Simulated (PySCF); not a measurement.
NMR shielding calculation, with input and output: C2H12ClFS5Si5

- system: C2H12ClFS5Si5
- method: GIAO PBE0/6-31G* NMR shielding, non-relativistic, gas phase (PySCF 2.14.0)

The geometry comes from this level: GFN2-xTB. Figures and captions count atoms from 1; the log counts them from 0 in places.

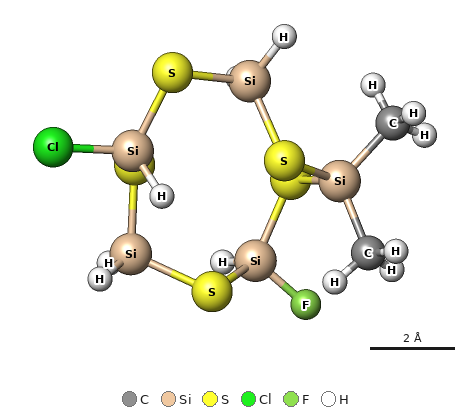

**Figure 1.** The structure (ball-and-stick view, seen at a tilt).

## Input file
```
{"job": {"xc": "PBE0", "basis": "6-31G*", "kind": "nmr", "pop": false}, "charge": 0, "multiplicity": 1}
C     -2.621365    -0.829658    -1.274383
Si    -1.888629     0.086250     0.210338
C     -3.122358     0.926961     1.377450
S     -0.544136     1.576876    -0.642222
Si     0.334970     2.528912     1.060004
S      2.195956     3.407744     0.399234
Si     3.091669     1.792514    -0.670665
Cl     4.998335     2.246185    -1.072424
S      3.020244     0.040323     0.605219
Si     3.049660    -1.592531    -0.776398
S      1.082410    -2.057225    -1.505164
Si     0.053746    -2.729781     0.250972
F     -1.179841    -3.562619    -0.350527
S     -0.732244    -1.227995     1.531147
H     -1.836554    -1.181350    -1.940101
H     -3.201043    -1.691461    -0.957126
H     -3.270736    -0.174492    -1.846621
H     -3.893513     0.231405     1.692155
H     -3.605913     1.765243     0.886410
H     -2.626809     1.297186     2.270721
H      0.608177     1.570888     2.112277
H     -0.457622     3.677993     1.454778
H      2.368715     1.512242    -1.892881
H      3.775854    -1.259703    -1.982734
H      3.549167    -2.703886     0.008756
H      0.830813    -3.627410     1.065060
```

The first line tells a small driver script what to run in PySCF; the rest is the geometry in Å.

Run on 1 CPU thread, shared host.

Command:
```bash
OMP_NUM_THREADS=1 python <driver script> task.json out
```

## What the program printed
```
coarse grid: 28568 points
cycle   1  E = -4080.5071178248  dE =  1.554e+00  |g| = 8.180e-01  |ddm| = 5.114e+00
cycle   2  E = -4080.4183943861  dE =  8.872e-02  |g| = 1.079e+00  |ddm| = 2.173e+00
cycle   3  E = -4080.6756120671  dE = -2.572e-01  |g| = 1.360e-01  |ddm| = 1.244e+00
cycle   4  E = -4080.6794149450  dE = -3.803e-03  |g| = 2.806e-02  |ddm| = 1.784e-01
cycle   5  E = -4080.6796098109  dE = -1.949e-04  |g| = 6.060e-03  |ddm| = 4.194e-02
cycle   6  E = -4080.6796206345  dE = -1.082e-05  |g| = 1.930e-03  |ddm| = 1.296e-02
cycle   7  E = -4080.6796217943  dE = -1.160e-06  |g| = 5.104e-04  |ddm| = 3.959e-03
final grid: 228592 points
cycle   8  E = -4080.4804462406  dE = -2.600e-05  |g| = 1.092e-02  |ddm| = 4.590e-02
cycle   9  E = -4080.4804336954  dE =  1.255e-05  |g| = 1.273e-02  |ddm| = 3.156e-02
cycle  10  E = -4080.4804826391  dE = -4.894e-05  |g| = 7.217e-04  |ddm| = 1.713e-02
cycle  11  E = -4080.4804828012  dE = -1.621e-07  |g| = 1.796e-04  |ddm| = 1.557e-03
cycle  12  E = -4080.4804828111  dE = -9.906e-09  |g| = 5.981e-05  |ddm| = 3.838e-04
cycle  13  E = -4080.4804828121  dE = -1.048e-09  |g| = 1.666e-05  |ddm| = 1.175e-04
cycle  14  E = -4080.4804828122  dE = -8.367e-11  |g| = 4.674e-06  |ddm| = 3.082e-05
```

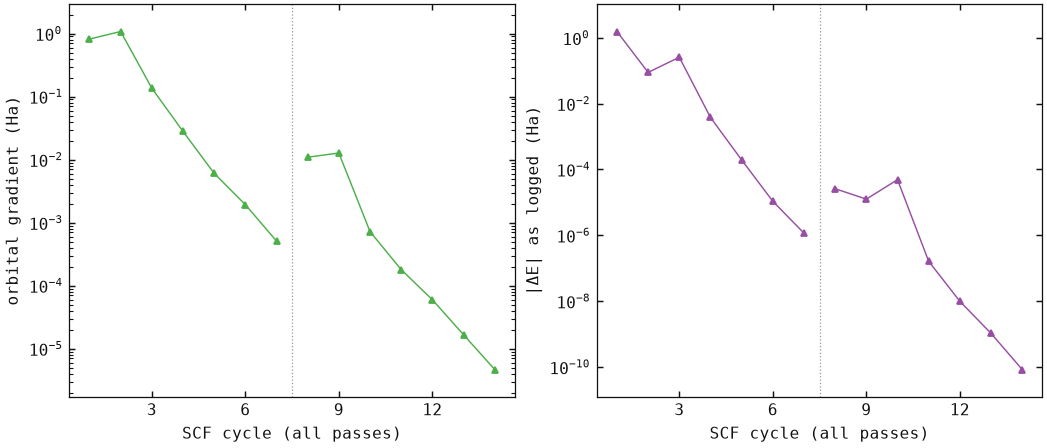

**Figure 2.** Convergence of the self-consistent field: orbital gradient and size of the energy change against the SCF cycle. The dotted line marks the change from a coarse to the final integration grid. The first 7 cycles use a coarse grid, the final grid takes over at cycle 8, and the field converges after 14 cycles in all.

```
converged SCF energy = -4080.4804828122

GIAO shielding tensors (ppm)
atom      isotropic    diamagn.    paramagn.     s11        s22        s33       span
  0 C      188.885     255.177     -66.291    181.195    185.536    199.926     18.730
  1 Si     368.302     883.040    -514.738    347.429    371.516    385.961     38.532
  2 C      188.096     253.876     -65.781    175.287    186.482    202.518     27.231
  3 S      734.094    1064.226    -330.132    654.202    701.039    847.041    192.839
  4 Si     402.707     882.819    -480.112    360.599    412.381    435.141     74.541
  5 S      726.421    1059.141    -332.720    647.861    727.217    804.186    156.325
  6 Si     370.031     878.371    -508.340    327.074    374.659    408.360     81.286
  7 Cl     907.589    1145.151    -237.562    816.794    923.244    982.729    165.935
  8 S      684.551    1062.335    -377.784    585.092    720.150    748.412    163.319
  9 Si     413.297     883.048    -469.751    340.936    434.465    464.489    123.553
 10 S      693.813    1062.656    -368.843    593.274    726.282    761.882    168.609
 11 Si     371.359     880.650    -509.291    327.968    385.627    400.481     72.513
 12 F      324.897     466.294    -141.397    268.256    350.143    356.293     88.037
 13 S      651.430    1063.795    -412.365    551.875    642.867    759.549    207.674
 14 H       31.234      34.093      -2.859     26.224     31.496     35.983      9.759
 15 H       31.755      31.260       0.495     27.096     29.869     38.301     11.205
 16 H       31.831      31.094       0.737     26.863     29.030     39.599     12.736
 17 H       31.905      30.006       1.899     26.881     29.408     39.426     12.545
 18 H       32.129      30.756       1.373     27.627     29.577     39.182     11.555
 19 H       31.913      32.070      -0.157     27.293     31.696     36.750      9.456
 20 H       26.302      33.518      -7.216     23.538     26.424     28.945      5.407
 21 H       26.832      30.304      -3.472     20.972     25.899     33.624     12.652
 22 H       25.887      33.624      -7.737     22.959     26.242     28.460      5.501
 23 H       26.947      30.258      -3.312     21.567     26.468     32.805     11.239
 24 H       26.819      30.100      -3.281     21.429     25.469     33.560     12.131
 25 H       26.312      30.571      -4.259     22.215     23.973     32.747     10.531
```

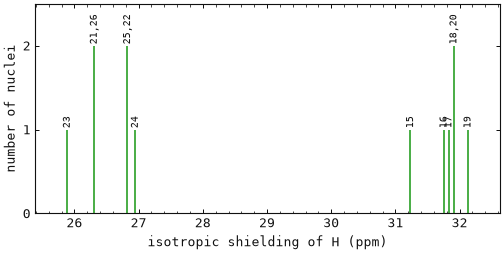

**Figure 3.** Isotropic shieldings of the hydrogen nuclei in this fixed geometry, labelled by atom number; shielding grows to the right, so chemical shift grows to the left. The least shielded is H23 (25.9 ppm), the most shielded H19 (32.1 ppm).

## Key numbers

| quantity | value |
| --- | --- |
| outcome | converged |
| total energy | −4080.480483 hartree |
| HOMO | −7.41 eV |
| LUMO | −0.60 eV |
| dipole moment | 2.56 D |
| isotropic shielding, C | 188.1 to 188.9 ppm |
| isotropic shielding, Si | 368.3 to 413.3 ppm |
| isotropic shielding, S | 651.4 to 734.1 ppm |
| isotropic shielding, Cl | 907.6 ppm |
| isotropic shielding, F | 324.9 ppm |
| wall time | 1.8 min |
| peak memory | 1.8 GiB |

Hardware used: one thread of Arm Neoverse V2. The machine was shared with other jobs.
